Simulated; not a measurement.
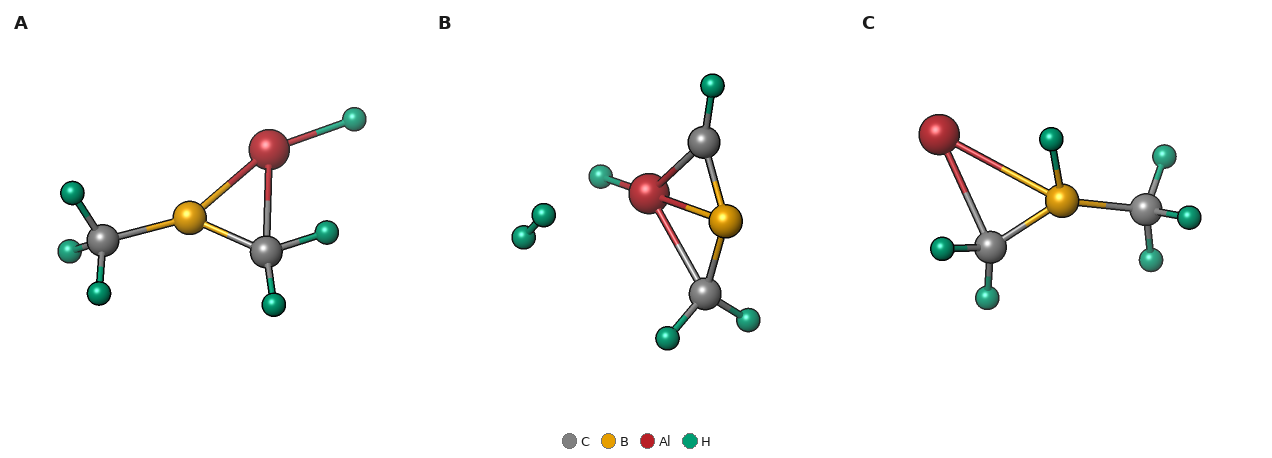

3 stationary structures of one formula. Geometries: PBE0-D4/def2-TZVP. Electronic energies: RHF-CCSD(T) (frozen core)/def2-TZVPP, without zero-point energy. No frequency run is at hand to confirm each as a minimum. Each is one conformer, not always the lowest.

Question: Which structure is the most stable?

Answer: C is lowest; A lies 88.0 kJ/mol above it, B lies 158.9 kJ/mol above it.

Run times: 3 timed runs behind this (CCSD(T)/def2-TZVPP; inputs of 10 atoms) took 85 to 97 s of wall time each, on 2 threads of Intel Xeon Platinum 8259CL. The hosts were shared, and the program was a development build.
